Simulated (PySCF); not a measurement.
**NMR shielding calculation of C$_{6}$H$_{14}$O**

- system: C$_{6}$H$_{14}$O (1-ethoxy-2-methylpropane)
- method: GIAO PBE0/pcSseg-1 NMR shielding, non-relativistic, gas phase (PySCF 2.14.0)

The geometry comes from this level: GFN2-xTB, NEB image 2 of 0 to 8. It belongs to a series of runs on one base structure; here: NEB image 2 of 0 to 8. Figures and captions count atoms from 1; the log counts them from 0 in places.

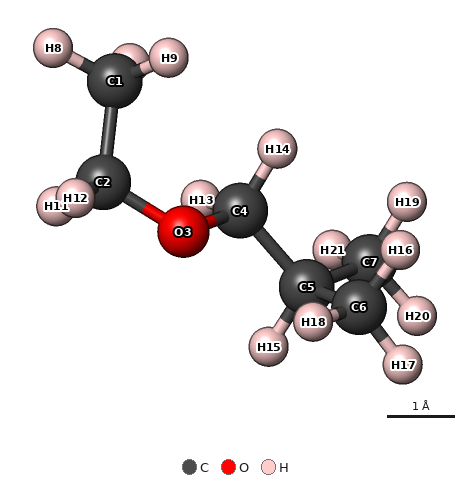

**Figure 1.** The structure (ball-and-stick view, seen at an oblique angle; atoms are numbered from 1 in the order of the input). Bond lengths as drawn: C–C 1.53 Å, C–H 1.09 to 1.10 Å and C–O 1.41 Å.

## The input
```
{"job": {"kind": "nmr", "xc": "PBE0", "basis": "pcSseg-1", "pop": false}, "charge": 0, "multiplicity": 1}
C      2.858300     0.180500    -0.479700
C      2.154400    -0.929400     0.298900
O      0.761400    -1.001600     0.096500
C      0.071500     0.224800     0.221400
C     -1.419000    -0.036800     0.454100
C     -1.994000    -0.907700    -0.658300
C     -2.159400     1.294900     0.541800
H      3.931600     0.014100    -0.452100
H      2.527800     0.181200    -1.515200
H      2.649700     1.154700    -0.044100
H      2.373700    -0.813400     1.373000
H      2.524900    -1.905600    -0.025900
H      0.475000     0.806600     1.063100
H      0.197300     0.817400    -0.697200
H     -1.524200    -0.572600     1.402700
H     -1.943900    -0.386600    -1.611400
H     -3.033100    -1.151900    -0.449700
H     -1.425100    -1.829700    -0.734200
H     -2.044900     1.848400    -0.388200
H     -3.219400     1.125800     0.712800
H     -1.771300     1.903900     1.355500
```

The first line tells a small driver script what to run in PySCF; the rest is the geometry in Å.

Hardware: 1 CPU thread, shared host.

Run as:
```bash
OMP_NUM_THREADS=1 python <driver script> task.json out
```

## Output
```
coarse grid: 16288 points
cycle   1  E = -311.7278932220  dE =  5.551e-01  |g| = 6.259e-01  |ddm| = 3.717e+00
cycle   2  E = -311.6712395348  dE =  5.665e-02  |g| = 8.439e-01  |ddm| = 1.383e+00
cycle   3  E = -311.8114396325  dE = -1.402e-01  |g| = 1.009e-01  |ddm| = 8.971e-01
cycle   4  E = -311.8131735521  dE = -1.734e-03  |g| = 3.399e-02  |ddm| = 8.905e-02
cycle   5  E = -311.8134279351  dE = -2.544e-04  |g| = 5.131e-03  |ddm| = 3.079e-02
cycle   6  E = -311.8134330310  dE = -5.096e-06  |g| = 1.643e-03  |ddm| = 5.645e-03
final grid: 153664 points
cycle   7  E = -311.8687794585  dE = -5.413e-05  |g| = 1.358e-02  |ddm| = 3.688e-02
cycle   8  E = -311.8687487711  dE =  3.069e-05  |g| = 1.872e-02  |ddm| = 2.268e-02
cycle   9  E = -311.8688182100  dE = -6.944e-05  |g| = 1.732e-03  |ddm| = 1.376e-02
cycle  10  E = -311.8688188325  dE = -6.224e-07  |g| = 2.056e-04  |ddm| = 1.805e-03
cycle  11  E = -311.8688188408  dE = -8.308e-09  |g| = 6.945e-05  |ddm| = 2.589e-04
cycle  12  E = -311.8688188418  dE = -1.010e-09  |g| = 2.485e-05  |ddm| = 7.763e-05
cycle  13  E = -311.8688188419  dE = -1.384e-10  |g| = 2.892e-06  |ddm| = 1.975e-05
```

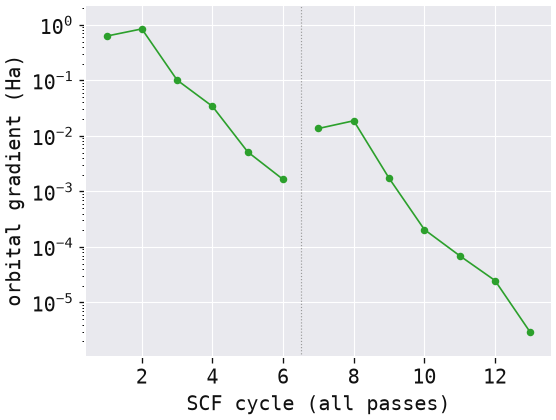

**Figure 2.** Convergence of the self-consistent field: orbital gradient against the SCF cycle. The dotted line marks the change from a coarse to the final integration grid. The first 6 cycles use a coarse grid, the final grid takes over at cycle 7, and the field converges after 13 cycles in all.

```
converged SCF energy = -311.8688188419

GIAO shielding tensors (ppm)
atom      isotropic    diamagn.    paramagn.     s11        s22        s33       span
  0 C      170.865     250.358     -79.492    157.763    170.737    184.096     26.333
  1 C      118.457     241.370    -122.913     87.606     99.535    168.228     80.622
  2 O      293.653     400.346    -106.693    262.860    280.798    337.300     74.439
  3 C      110.047     249.453    -139.406     85.401     98.176    146.563     61.162
  4 C      153.556     245.912     -92.356    146.246    152.870    161.552     15.306
  5 C      166.059     248.256     -82.198    151.167    160.819    186.190     35.023
  6 C      165.921     248.106     -82.184    151.477    156.522    189.765     38.289
  7 H       30.821      27.401       3.420     26.968     27.672     37.823     10.855
  8 H       30.480      31.021      -0.541     26.569     29.310     35.563      8.994
  9 H       30.128      31.467      -1.339     25.871     30.088     34.425      8.554
 10 H       27.849      29.984      -2.135     22.295     28.131     33.121     10.825
 11 H       27.603      29.294      -1.691     22.134     27.213     33.462     11.328
 12 H       28.604      34.558      -5.953     24.121     30.389     31.302      7.181
 13 H       28.599      35.103      -6.504     23.669     30.194     31.933      8.263
 14 H       30.003      32.835      -2.831     27.084     27.823     35.104      8.020
 15 H       31.445      31.464      -0.019     28.485     28.934     36.917      8.432
 16 H       30.859      30.024       0.834     26.621     28.229     37.726     11.106
 17 H       29.864      31.400      -1.535     24.178     29.916     35.499     11.320
 18 H       31.213      30.875       0.338     27.713     29.447     36.479      8.766
 19 H       30.652      29.300       1.352     26.332     28.165     37.458     11.127
 20 H       30.790      30.422       0.368     26.188     28.484     37.698     11.510
```

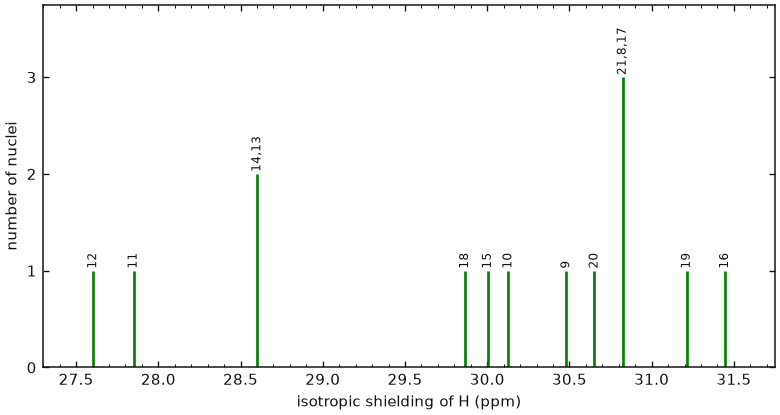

**Figure 3.** Isotropic shieldings of the hydrogen nuclei in this fixed geometry, labelled by atom number; shielding grows to the right, so chemical shift grows to the left. The least shielded is H12 (27.6 ppm), the most shielded H16 (31.4 ppm).

## Summary

```csv
quantity,value
outcome,converged
total energy,−311.868819 hartree
HOMO,−7.16 eV
LUMO,1.46 eV
dipole moment,1.27 D
"isotropic shielding, C",110.0 to 170.9 ppm
"isotropic shielding, O",293.7 ppm
"isotropic shielding, H",27.6 to 31.4 ppm
wall time,70 s
peak memory,0.86 GiB
```

Hardware used: one thread of Intel Xeon at 2.5 GHz. The machine was shared with other jobs.
